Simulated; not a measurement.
# B2As: one candidate structure, part 2 of 4

Where does B2As go from the start given, Fe2P type (P-62m, No. 189)?

DFT PBE, scalar-relativistic, plane waves, PAW.

## 3. Coarse relaxation

input.yaml, as its differences from that of step 2:

```diff
@@ -28 +28,6 @@
   eigenvalues: true
+relax:
+  adjacent_minimum: "off"
+  f_tol: 0.04
+  max_steps: 70
+  cell: { stress_tol: 0.4 }
```

Launch:

```
$ dft run input.yaml --threads 1 --pin off --max-ram 2560MiB --backend cpu --events-out ev --progress --plain --runs-dir out
```

Output:

```text
Warning: RAYON_NUM_THREADS=1 ignored (pool sized by the plan → 1); use --threads N
Engine: dft, x86_64-unknown-linux-gnu
Pseudopotentials: kind: paw
Pseudopotential: B, paw, valence charge 3, recommended cutoff 420 eV (normal), B.paw
Pseudopotential: As, paw, valence charge 15, recommended cutoff 420 eV (normal), As.paw
Functional definition: PBE
  parameter kappa = 0.804
  parameter beta = 0.06672455060314922
  exchange = pbe_x(kappa = kappa, mu = beta*pi^2/3)
  correlation = pbe_c(beta = beta)
Crystal: 9 atoms, lattice volume = 87.504 Å³
Basis set: ecut = 420 eV, 1703 PW (Γ), exchange–correlation on 80×80×48 points (8 copies of the dense FFT grid, shifted against one another)
Bands: 41, of which v1, the nominal top of the filled ones, is band 32 counted from 1 (31 counted from 0)
Symmetry: 12 space group operations
Space group: P-62m (ITA 189), of the structure as read, at distance tolerance 4.4e-5 Å
k-points: 28 of 216 (time reversal used)
Non-local potential: B, projectors of the file, l = 0: 2, l = 1: 2, l = 2: 1
Non-local potential: As, projectors of the file, l = 0: 2, l = 1: 2, l = 2: 3, l = 3: 1
PAW form: soft (Blöchl's): semilocal exchange-correlation on the pseudo side does not see the compensation charge
PAW one-centre angular grid: B, 110 points (default); XC on 64 Gauss nodes
PAW one-centre angular grid: As, 590 points (default); XC on 64 Gauss nodes
Initial density: superposition of atomic densities (neutral atoms: chi_scale 0, normalization atom), corrected by the library's trained network
Initial wavefunctions: pseudopotential atomic-orbital guess
Functional: x = pbe(κ = 0.804, μ = 0.2195149727645171), c = pbe(β = 0.06672455060314922)
SCF iter   1: F=—  HF=-15486.729749 eV  |F-HF|=—  |Δ(HF+E_count)|=         —  Δρ=3.90e-3  dr2=1.15e-2  ethr=1.77e-3  ⟨swp⟩=5.4  Hψ=4289  notcnv=0  defer=5
preconditioner: auto → Kerker (q_TF=auto, 2.583 Å⁻¹)  [metal: Δε(μ)=0.044 eV  Ē_g=9.511 eV  σ=0.100 eV  W_gap=0.24  n_scr=26 (ndim 8)  ℏωp=22.8 eV  f_vac=0.000  D(μ)=2.52/eV (n_scr^D=14)]
SCF iter   2: F=—  HF=-15486.727947 eV  |F-HF|=—  |Δ(HF+E_count)|=   1.80e-3  Δρ=2.18e-3  dr2=3.12e-3  ethr=1.82e-5  ⟨swp⟩=2.0  Hψ=1776  notcnv=0  defer=5
SCF iter   3: F=—  HF=-15486.727749 eV  |F-HF|=—  |Δ(HF+E_count)|=   1.97e-4  Δρ=8.05e-4  dr2=5.26e-4  ethr=4.95e-6  ⟨swp⟩=2.0  Hψ=1580  notcnv=0  defer=5
SCF iter   4: F=—  HF=-15486.727503 eV  |F-HF|=—  |Δ(HF+E_count)|=   2.46e-4  Δρ=2.52e-4  dr2=5.49e-5  ethr=8.35e-7  ⟨swp⟩=2.0  Hψ=1931  notcnv=0  defer=5
SCF iter   5: F=—  HF=-15486.727495 eV  |F-HF|=—  |Δ(HF+E_count)|=   7.85e-6  Δρ=4.91e-5  dr2=1.71e-6  ethr=8.71e-8  ⟨swp⟩=2.0  Hψ=1955  notcnv=0  defer=5
SCF iter   6: F=—  HF=-15486.727495 eV  |F-HF|=—  |Δ(HF+E_count)|=   5.60e-7  Δρ=1.20e-5  dr2=1.26e-7  ethr=2.72e-9  ⟨swp⟩=2.0  Hψ=1955  notcnv=0  defer=5
SCF iter   7: F=-15486.727494 eV  HF=-15486.727495 eV  |F-HF|=5.40e-8  |Δ(HF+E_count)|=   4.38e-9  Δρ=3.64e-6  dr2=1.31e-8  ethr=1.59e-10  ⟨swp⟩=7.3  Hψ=4417  notcnv=0
SCF 1 converged in 7 iterations: F = -15486.727494 eV  dr2 = 1.31e-8
relax step   1: F+E_penalty+E_count = -15486.72749448 eV  Δ(F+E_penalty+E_count) = +0.000e0 eV  max|allowed force component| = 8.827e-1 eV/Å  Δτ_max = 0.0000 Å  P = +23.856 GPa  Ω = 87.504 Å³  (7 SCF iters, dr2 threshold 1.00e-7 eV, accepted)
Crystal: 9 atoms, lattice volume = 96.200 Å³
Basis set: ecut = 420 eV, 1907 PW (Γ), exchange–correlation on 80×80×48 points (8 copies of the dense FFT grid, shifted against one another)
Initial density: handed on by an earlier stage of this run
Initial wavefunctions: those handed on with the density
iter 1 solved again at ethr=1.75e-4 eV; its pass at ethr=3.10e-3 eV (dr2=1.10e-1 eV) is discarded
SCF iter   1: F=—  HF=-15487.786259 eV  |F-HF|=—  |Δ(HF+E_count)|=         —  Δρ=8.52e-3  dr2=1.13e-1  ethr=1.75e-4  ⟨swp⟩=2.0  Hψ=5953  notcnv=0
preconditioner: auto → Kerker (q_TF=auto, 2.542 Å⁻¹)  [metal: Δε(μ)=0.031 eV  Ē_g=8.961 eV  σ=0.100 eV  W_gap=0.17  n_scr=32 (ndim 8)  ℏωp=21.7 eV  f_vac=0.000  D(μ)=3.83/eV (n_scr^D=32)]
SCF iter   2: F=—  HF=-15487.765886 eV  |F-HF|=—  |Δ(HF+E_count)|=   2.04e-2  Δρ=4.44e-3  dr2=2.85e-2  ethr=1.75e-4  ⟨swp⟩=1.5  Hψ=1179  notcnv=0
SCF iter   3: F=—  HF=-15487.760029 eV  |F-HF|=—  |Δ(HF+E_count)|=   5.86e-3  Δρ=9.98e-4  dr2=1.28e-3  ethr=4.52e-5  ⟨swp⟩=2.0  Hψ=2019  notcnv=0
SCF iter   4: F=—  HF=-15487.759406 eV  |F-HF|=—  |Δ(HF+E_count)|=   6.23e-4  Δρ=5.29e-4  dr2=2.44e-4  ethr=2.03e-6  ⟨swp⟩=2.0  Hψ=2019  notcnv=0
SCF iter   5: F=—  HF=-15487.759400 eV  |F-HF|=—  |Δ(HF+E_count)|=   6.07e-6  Δρ=1.11e-4  dr2=1.17e-5  ethr=3.87e-7  ⟨swp⟩=2.1  Hψ=1455  notcnv=0
SCF iter   6: F=-15487.759400 eV  HF=-15487.759400 eV  |F-HF|=3.68e-7  |Δ(HF+E_count)|=   2.87e-7  Δρ=2.33e-5  dr2=5.54e-7  ethr=1.43e-9  ⟨swp⟩=4.4  Hψ=5576  notcnv=0
SCF 2 converged in 6 iterations: F = -15487.759400 eV  dr2 = 5.54e-7
relax step   2: F+E_penalty+E_count = -15487.75939970 eV  Δ(F+E_penalty+E_count) = -1.032e0 eV  max|allowed force component| = 8.008e-1 eV/Å  Δτ_max = 0.0589 Å  P = +7.066 GPa  Ω = 96.200 Å³  energy of the carried Pulay correction = -6.901e-3 eV  (6 SCF iters, dr2 threshold 9.00e-7 eV, accepted)
Crystal: 9 atoms, lattice volume = 101.808 Å³
Basis set: ecut = 420 eV, 1997 PW (Γ), exchange–correlation on 80×80×48 points (8 copies of the dense FFT grid, shifted against one another)
iter 1 solved again at ethr=2.41e-4 eV; its pass at ethr=3.10e-3 eV (dr2=1.52e-1 eV) is discarded
SCF iter   1: F=—  HF=-15488.409809 eV  |F-HF|=—  |Δ(HF+E_count)|=         —  Δρ=8.67e-3  dr2=1.52e-1  ethr=2.41e-4  ⟨swp⟩=1.2  Hψ=7389  notcnv=0
preconditioner: auto → Kerker (q_TF=auto, 2.519 Å⁻¹)  [metal: Δε(μ)=0.032 eV  Ē_g=8.713 eV  σ=0.100 eV  W_gap=0.18  n_scr=32 (ndim 8)  ℏωp=21.1 eV  f_vac=0.000  D(μ)=3.20/eV (n_scr^D=32)]
SCF iter   2: F=—  HF=-15488.393204 eV  |F-HF|=—  |Δ(HF+E_count)|=   1.66e-2  Δρ=5.41e-3  dr2=5.52e-2  ethr=2.41e-4  ⟨swp⟩=1.1  Hψ=1158  notcnv=0
SCF iter   3: F=—  HF=-15488.384418 eV  |F-HF|=—  |Δ(HF+E_count)|=   8.79e-3  Δρ=1.03e-3  dr2=1.08e-3  ethr=8.76e-5  ⟨swp⟩=2.5  Hψ=1892  notcnv=0
SCF iter   4: F=—  HF=-15488.383544 eV  |F-HF|=—  |Δ(HF+E_count)|=   8.74e-4  Δρ=5.77e-4  dr2=2.65e-4  ethr=1.72e-6  ⟨swp⟩=2.0  Hψ=2039  notcnv=0
SCF iter   5: F=—  HF=-15488.383583 eV  |F-HF|=—  |Δ(HF+E_count)|=   3.90e-5  Δρ=1.80e-4  dr2=3.02e-5  ethr=4.21e-7  ⟨swp⟩=2.3  Hψ=1937  notcnv=0
SCF iter   6: F=—  HF=-15488.383586 eV  |F-HF|=—  |Δ(HF+E_count)|=   2.68e-6  Δρ=5.09e-5  dr2=2.61e-6  ethr=4.79e-8  ⟨swp⟩=2.2  Hψ=2000  notcnv=0
SCF iter   7: F=-15488.383585 eV  HF=-15488.383585 eV  |F-HF|=1.91e-8  |Δ(HF+E_count)|=   8.20e-7  Δρ=2.26e-5  dr2=3.94e-7  ethr=1.43e-9  ⟨swp⟩=7.0  Hψ=5354  notcnv=0
SCF 3 converged in 7 iterations: F = -15488.383585 eV  dr2 = 3.94e-7
relax step   3: F+E_penalty+E_count = -15488.38358484 eV  Δ(F+E_penalty+E_count) = -6.242e-1 eV  max|allowed force component| = 1.048e0 eV/Å  Δτ_max = 0.1213 Å  P = -2.425 GPa  Ω = 101.808 Å³  energy of the carried Pulay correction = -1.102e-2 eV  (7 SCF iters, dr2 threshold 9.00e-7 eV, accepted)
[... from here on, the SCF cycles and remarks between the steps are left out ...]
relax step   4: F+E_penalty+E_count = -15489.58528005 eV  Δ(F+E_penalty+E_count) = -1.202e0 eV  max|allowed force component| = 1.783e0 eV/Å  Δτ_max = 0.1949 Å  P = -6.282 GPa  Ω = 104.484 Å³  energy of the carried Pulay correction = -1.290e-2 eV  (8 SCF iters, dr2 threshold 9.00e-7 eV, accepted)
relax step   5: F+E_penalty+E_count = -15491.06604628 eV  Δ(F+E_penalty+E_count) = -1.481e0 eV  max|allowed force component| = 2.253e0 eV/Å  Δτ_max = 0.1977 Å  P = -4.333 GPa  Ω = 104.872 Å³  energy of the carried Pulay correction = -1.316e-2 eV  (8 SCF iters, dr2 threshold 9.00e-7 eV, accepted)
relax step   6: F+E_penalty+E_count = -15492.43904525 eV  Δ(F+E_penalty+E_count) = -1.373e0 eV  max|allowed force component| = 1.528e0 eV/Å  Δτ_max = 0.1970 Å  P = +2.501 GPa  Ω = 104.422 Å³  energy of the carried Pulay correction = -1.285e-2 eV  (8 SCF iters, dr2 threshold 9.00e-7 eV, accepted)
relax step   7: F+E_penalty+E_count = -15493.43113246 eV  Δ(F+E_penalty+E_count) = -9.921e-1 eV  max|allowed force component| = 1.130e0 eV/Å  Δτ_max = 0.1949 Å  P = +10.069 GPa  Ω = 106.687 Å³  energy of the carried Pulay correction = -1.441e-2 eV  (9 SCF iters, dr2 threshold 9.00e-7 eV, accepted)
relax step   8: F+E_penalty+E_count = -15494.56103350 eV  Δ(F+E_penalty+E_count) = -1.130e0 eV  max|allowed force component| = 1.181e0 eV/Å  Δτ_max = 0.1956 Å  P = +5.561 GPa  Ω = 113.359 Å³  energy of the carried Pulay correction = -1.878e-2 eV  (8 SCF iters, dr2 threshold 9.00e-7 eV, accepted)
relax step   9: F+E_penalty+E_count = -15495.53323136 eV  Δ(F+E_penalty+E_count) = -9.722e-1 eV  max|allowed force component| = 9.042e-1 eV/Å  Δτ_max = 0.1951 Å  P = +5.651 GPa  Ω = 119.947 Å³  energy of the carried Pulay correction = -2.283e-2 eV  (8 SCF iters, dr2 threshold 9.00e-7 eV, accepted)
relax step  10: F+E_penalty+E_count = -15496.47746417 eV  Δ(F+E_penalty+E_count) = -9.442e-1 eV  max|allowed force component| = 1.185e0 eV/Å  Δτ_max = 0.1952 Å  P = -0.647 GPa  Ω = 128.182 Å³  energy of the carried Pulay correction = -2.755e-2 eV  (8 SCF iters, dr2 threshold 9.00e-7 eV, accepted)
relax step  11: F+E_penalty+E_count = -15497.52519342 eV  Δ(F+E_penalty+E_count) = -1.048e0 eV  max|allowed force component| = 1.011e0 eV/Å  Δτ_max = 0.1953 Å  P = -5.122 GPa  Ω = 133.478 Å³  energy of the carried Pulay correction = -3.040e-2 eV  (8 SCF iters, dr2 threshold 9.00e-7 eV, accepted)
relax step  12: F+E_penalty+E_count = -15497.11779747 eV  Δ(F+E_penalty+E_count) = +4.074e-1 eV  max|allowed force component| = 3.572e0 eV/Å  Δτ_max = 0.1967 Å  P = -8.615 GPa  Ω = 134.243 Å³  energy of the carried Pulay correction = -3.080e-2 eV  (7 SCF iters, dr2 threshold 9.00e-7 eV, rejected (line search))
relax step  13: F+E_penalty+E_count = -15497.96211118 eV  Δ(F+E_penalty+E_count) = -4.369e-1 eV  max|allowed force component| = 8.547e-1 eV/Å  Δτ_max = 0.0591 Å  P = -3.375 GPa  Ω = 131.407 Å³  energy of the carried Pulay correction = -2.930e-2 eV  (9 SCF iters, accepted)
relax step  14: F+E_penalty+E_count = -15498.28268962 eV  Δ(F+E_penalty+E_count) = -3.206e-1 eV  max|allowed force component| = 4.206e-1 eV/Å  Δτ_max = 0.0704 Å  P = -2.070 GPa  Ω = 128.793 Å³  energy of the carried Pulay correction = -2.788e-2 eV  (7 SCF iters, dr2 threshold 9.00e-7 eV, accepted)
relax step  15: F+E_penalty+E_count = -15498.22242741 eV  Δ(F+E_penalty+E_count) = +6.026e-2 eV  max|allowed force component| = 3.582e-1 eV/Å  Δτ_max = 0.1097 Å  P = +6.176 GPa  Ω = 118.784 Å³  energy of the carried Pulay correction = -2.213e-2 eV  (9 SCF iters, dr2 threshold 9.00e-7 eV, rejected (line search))
relax step  16: F+E_penalty+E_count = -15498.37094990 eV  Δ(F+E_penalty+E_count) = -8.826e-2 eV  max|allowed force component| = 5.170e-2 eV/Å  Δτ_max = 0.0728 Å  P = -0.596 GPa  Ω = 125.653 Å³  energy of the carried Pulay correction = -2.613e-2 eV  (9 SCF iters, accepted)
relax step  17: F+E_penalty+E_count = -15498.37281456 eV  Δ(F+E_penalty+E_count) = -1.865e-3 eV  max|allowed force component| = 9.151e-3 eV/Å  Δτ_max = 0.0041 Å  P = +0.039 GPa  Ω = 125.102 Å³  energy of the carried Pulay correction = -2.582e-2 eV  (5 SCF iters, dr2 threshold 9.00e-7 eV, accepted)
relax step  18: F+E_penalty+E_count = -15498.81086664 eV  Δ(F+E_penalty+E_count) = -4.381e-1 eV  max|allowed force component| = 2.276e-2 eV/Å  Δτ_max = 0.0000 Å  P = +3.546 GPa  Ω = 125.102 Å³  stress off target by 5.01e0 GPa  SCF on the basis re-selected at this cell (its energy is not comparable with the rows above)  (7 SCF iters)
relax step  19: F+E_penalty+E_count = -15498.89084380 eV  Δ(F+E_penalty+E_count) = -7.998e-2 eV  max|allowed force component| = 1.784e-1 eV/Å  Δτ_max = 0.0327 Å  P = +1.736 GPa  Ω = 129.624 Å³  energy of the carried Pulay correction = -3.562e-3 eV  (6 SCF iters, dr2 threshold 9.00e-7 eV, accepted)
relax step  20: F+E_penalty+E_count = -15498.90137665 eV  Δ(F+E_penalty+E_count) = -1.053e-2 eV  max|allowed force component| = 6.770e-2 eV/Å  Δτ_max = 0.0073 Å  P = -0.245 GPa  Ω = 131.590 Å³  energy of the carried Pulay correction = -5.697e-3 eV  (7 SCF iters, dr2 threshold 9.00e-7 eV, accepted)
relax step  21: F+E_penalty+E_count = -15498.90234930 eV  Δ(F+E_penalty+E_count) = -9.726e-4 eV  max|allowed force component| = 2.213e-3 eV/Å  Δτ_max = 0.0046 Å  P = +0.004 GPa  Ω = 131.496 Å³  energy of the carried Pulay correction = -5.597e-3 eV  (5 SCF iters, dr2 threshold 2.86e-7 eV, accepted)
iter 1 solved again at ethr=2.16e-8 eV; its pass at ethr=3.10e-3 eV (dr2=1.36e-5 eV) is discarded
SCF iter   1: F=—  HF=-15498.907874 eV  |F-HF|=—  |Δ(HF+E_count)|=         —  Δρ=1.01e-4  dr2=1.57e-6  ethr=2.16e-8  ⟨swp⟩=3.1  Hψ=7342  notcnv=0
preconditioner: auto → Resta (q_TF=auto, 2.413 Å⁻¹)  ε∞=5.2  [insulator: Δε(μ)=0.099 eV  Ē_g=9.053 eV  σ=0.100 eV  W_gap=0.50  n_scr=32 (ndim 8)  ℏωp=18.6 eV  f_vac=0.045  D(μ)=0.28/eV (n_scr^D=0)  ε∞_Penn≈5.2]
SCF iter   2: F=—  HF=-15498.907888 eV  |F-HF|=—  |Δ(HF+E_count)|=   1.37e-5  Δρ=5.48e-5  dr2=4.92e-7  ethr=2.49e-9  ⟨swp⟩=2.0  Hψ=2030  notcnv=0
SCF iter   3: F=—  HF=-15498.907897 eV  |F-HF|=—  |Δ(HF+E_count)|=   8.54e-6  Δρ=1.64e-5  dr2=4.69e-8  ethr=7.80e-10  ⟨swp⟩=2.0  Hψ=1611  notcnv=0
SCF iter   4: F=-15498.907897 eV  HF=-15498.907897 eV  |F-HF|=4.52e-9  |Δ(HF+E_count)|=   6.95e-7  Δρ=1.28e-6  dr2=1.18e-9  ethr=9.14e-12  ⟨swp⟩=4.2  Hψ=4955  notcnv=0
SCF 22 converged in 4 iterations: F = -15498.907897 eV  dr2 = 1.18e-9
relax step  22: F+E_penalty+E_count = -15498.90789725 eV  Δ(F+E_penalty+E_count) = -5.548e-3 eV  max|allowed force component| = 1.811e-3 eV/Å  Δτ_max = 0.0000 Å  P = -0.009 GPa  Ω = 131.496 Å³  stress off target by 6.38e-2 GPa  SCF on the basis re-selected at this cell (its energy is not comparable with the rows above)  (4 SCF iters)
basis re-selected at this cell: Δ(F+E_penalty+E_count) = -5.548e-3 eV, ΔP = -0.013 GPa vs the last step (what re-selecting the basis moved, of the pressure what is left beyond the Pulay correction that the steps carried, after the strain that the cell walked since its last selection, with what the two solves' SCF thresholds leave and, on support functions, any second-order correction that the steps lacked; it is no measure of the basis error at this ecutwfc). This SCF's stress stands 6.38e-2 GPa from its target on what of the cell is left free (relax.cell.stress_tol is 4.00e-1 GPa) and its largest allowed force component is 1.81e-3 eV/Å (relax.f_tol is 4.00e-2 eV/Å): within both
SCF converged after 4 iterations
Free energy (F): -15498.907897 eV
Harris-Foulkes:  -15498.907897 eV  (|F-HF|=4.52e-9)
Internal energy: -15498.906510 eV  (E = F + TS)
E sigma→0 (E₀):  -15498.907204 eV
Entropy (-TS):   -0.001387 eV (-0.154 meV/atom)
Fermi energy:    7.655388 eV
--- Per-component energies (eV) ---
  E_band       = -800.519904
  E_kinetic    = 583.212682
  E_local      = -6172.797497  (includes V_loc(G=0)·N_el)
  E_nonlocal   = -1934.091425
  E_hartree    = 3250.765586
  E_xc         = -423.819594
  E_vxc        = -457.516624  (∫ρ·V_xc dr)
  E_paw        = -5977.683200  (= ΣΔE_a)
  E_vpaw       = 679.143277  (= ΣTr[D̂ρ^β])
  E_aug_tail   = 0.000008  (compensation charges beyond the density's cutoff)
  E_ewald      = -4824.493071
  E_smearing   = -0.001387  (= −TS)
  E_closure    = 0.000000  (closes the sum)
  Σ components = -15498.907897   (vs F -15498.907897, Δ=0.00e0)
--- Forces (eV/Å), atoms counted from 1 ---
  atom   1  B      0.00091400     0.00000000    -0.00000000
  atom   2  B     -0.00045700    -0.00079155    -0.00000000
  atom   3  B     -0.00045700     0.00079155     0.00000000
  atom   4  B      0.00181076     0.00000000    -0.00000000
  atom   5  B     -0.00090538    -0.00156816     0.00000000
  atom   6  B     -0.00090538     0.00156816     0.00000000
  atom   7  As    -0.00000000     0.00000000    -0.00000000
  atom   8  As    -0.00000000     0.00000000    -0.00000000
  atom   9  As     0.00000000    -0.00000000    -0.00000000
  max |Σ_I F_I| component: 9.09e-17 eV/Å
--- Stress (GPa, compression-positive) ---
        0.018382      -0.000000      -0.000000
       -0.000000       0.018382       0.000000
       -0.000000       0.000000      -0.063826
  P = ⅓ Tr σ = -0.0090 GPa (-0.090 kbar)
--- Band table (eV; the first three rows and the last of 28) ---
  k-point 0: bands = ["-28.6892", "-28.6888", "-28.6432", "-28.6432", "-28.6430", "-28.6430", "-28.5958", "-28.5958", "-28.5950", "-28.5950", "-28.2999", "-28.2528", "-28.2528", "-28.2231", "-28.2231", "-6.3676", "-4.7539", "-4.6506", "-2.7916", "-2.7916", "1.0236", "1.0236", "1.8652", "3.2704", "3.2704", "5.0810", "5.6376", "5.6376", "7.5116", "7.5116", "8.3049", "8.5648", "8.5923", "8.5923", "10.7139", "10.7694", "11.6264", "11.6264", "12.1752", "12.6208", "13.0593"]
  k-point 1: bands = ["-28.6816", "-28.6813", "-28.6454", "-28.6454", "-28.6452", "-28.6452", "-28.5956", "-28.5956", "-28.5948", "-28.5948", "-28.2925", "-28.2550", "-28.2550", "-28.2229", "-28.2229", "-6.0123", "-4.4462", "-4.3097", "-2.4652", "-2.4652", "1.3697", "1.3697", "1.9868", "3.5170", "3.5170", "3.6864", "4.5480", "4.5480", "7.4175", "7.4175", "7.7230", "8.0607", "8.7985", "8.7985", "8.8663", "8.9275", "10.2209", "11.6933", "11.6933", "13.0641", "14.4230"]
  k-point 2: bands = ["-28.6665", "-28.6661", "-28.6498", "-28.6498", "-28.6496", "-28.6496", "-28.5951", "-28.5951", "-28.5944", "-28.5944", "-28.2776", "-28.2594", "-28.2594", "-28.2224", "-28.2224", "-5.0211", "-3.7493", "-3.4328", "-1.5046", "-1.5046", "1.1526", "1.7949", "1.7949", "2.2726", "2.8457", "2.8457", "4.3973", "4.3973", "4.5791", "5.5862", "6.7313", "6.7313", "7.6237", "8.8868", "8.8868", "9.9329", "9.9751", "11.3788", "11.3788", "13.0799", "13.4991"]
  k-point 27: bands = ["-28.6587", "-28.6587", "-28.6520", "-28.6519", "-28.6519", "-28.6517", "-28.5949", "-28.5945", "-28.5945", "-28.5942", "-28.2701", "-28.2615", "-28.2615", "-28.2222", "-28.2222", "-3.6483", "-3.4739", "-3.4739", "-0.4997", "-0.3148", "-0.3148", "1.1172", "1.1172", "1.4954", "3.2890", "3.2890", "3.5228", "4.5985", "5.2966", "5.2966", "5.5130", "5.5130", "7.0427", "8.7043", "9.1954", "9.1954", "10.0473", "10.0473", "11.0572", "12.9594", "14.4384"]
--- Relaxed structure (20 steps of the walk, 18 accepted, 2 SCFs on fresh bases) ---
  F+E_penalty+E_count = -15498.90789725 eV   max|allowed force component| = 1.811e-3 eV/Å   (the final SCF, on the basis selected at the relaxed cell)
  cell:  # Å, volume = 131.4958 Å³
    - [7.08559291363588, 3.672472912484821e-11, -1.071963702453923e-28]
    - [-3.5427964568497448, 6.136303464065307, -1.7911312955401317e-17]
    - [-9.150241267906861e-35, -1.2095412203982926e-17, 3.0243277262048447]
  atoms:
    - { symbol: B, position: [0.38260891662285185, -3.1716722849246718e-18, -2.0759519715500987e-29] }
    - { symbol: B, position: [0.6173910833771482, 0.6173910833771481, 3.4690684514369595e-18] }
    - { symbol: B, position: [8.326672684688674e-17, 0.38260891662285185, -3.4690684514161964e-18] }
    - { symbol: B, position: [0.2939256579706286, 8.834838903076125e-18, 0.5] }
    - { symbol: B, position: [0.7060743420293714, 0.7060743420293715, 0.5] }
    - { symbol: B, position: [-5.501837034636161e-17, 0.2939256579706286, 0.5] }
    - { symbol: As, position: [0.33333333333333326, 0.6666666666666666, 1.5407439555097887e-33] }
    - { symbol: As, position: [0.6666666666666667, 0.33333333333333326, 1.925929944387236e-33] }
    - { symbol: As, position: [-2.3782213692510917e-18, 1.4985232417339472e-20, 0.5] }
```

Run time: 2.3 min. Hardware: 1 thread of Intel Xeon 6975P-C (Granite Rapids), shared host; peak memory 0.47 GiB.

Relaxation path:

```csv
step,E - E(step 1) (eV/cell),largest force component (eV/Å),pressure (GPa),volume (Å³)
1,0.0000,0.8827,23.86,87.50
2,-1.0319,0.8008,7.07,96.20
3,-1.6561,1.0476,-2.43,101.81
4,-2.8578,1.7832,-6.28,104.48
5,-4.3386,2.2534,-4.33,104.87
6,-5.7116,1.5284,2.50,104.42
7,-6.7036,1.1297,10.07,106.69
8,-7.8335,1.1806,5.56,113.36
9,-8.8057,0.9042,5.65,119.95
10,-9.7500,1.1851,-0.65,128.18
11,-10.7977,1.0111,-5.12,133.48
12,-10.3903,3.5721,-8.62,134.24
13,-11.2346,0.8547,-3.38,131.41
14,-11.5552,0.4206,-2.07,128.79
15,-11.4949,0.3582,6.18,118.78
16,-11.6435,0.0517,-0.60,125.65
17,-11.6453,0.0092,0.04,125.10
18,-12.0834,0.0228,3.55,125.10
19,-12.1633,0.1784,1.74,129.62
20,-12.1739,0.0677,-0.25,131.59
21,-12.1749,0.0022,0.00,131.50
22,-12.1804,0.0018,-0.01,131.50
```

Step 1 is the start. Steps 18, 22 each repeat the geometry before them on a plane-wave basis chosen anew, so the energy can jump there without any move. Steps 12, 15 were tried and not accepted.

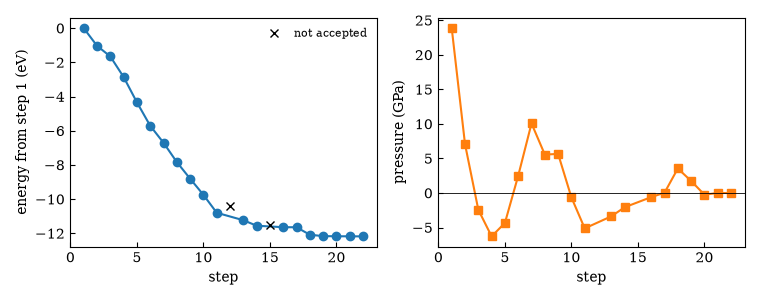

Energy and pressure along the relaxation.

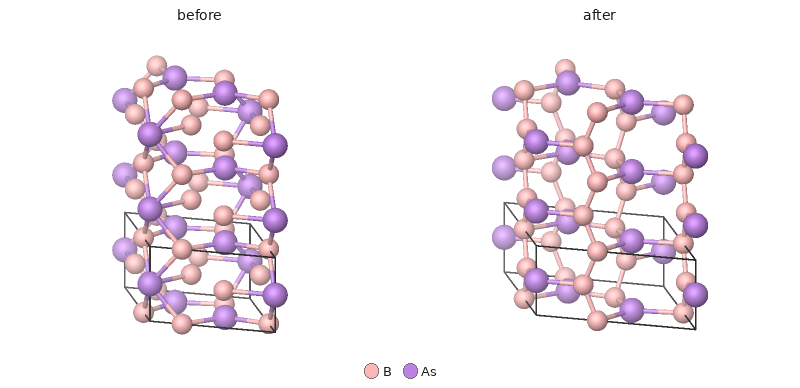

Before and after, at one scale.

|  | before | after | change |
| --- | --- | --- | --- |
| a (Å) | 5.570 | 7.086 | +27.2 % |
| b (Å) | 5.570 | 7.086 | +27.2 % |
| c (Å) | 3.257 | 3.024 | -7.2 % |
| volume (Å³/atom) | 9.72 | 14.61 | +50.3 % |
| shortest distance (Å) | 2.105 | 1.638 | -22.2 % |
| space group (0.01 Å) | P-62m | P-62m | same |

The run keeps the 12 symmetry operations of the start, so it could not have lowered the symmetry.

[end of part 2 of 4]
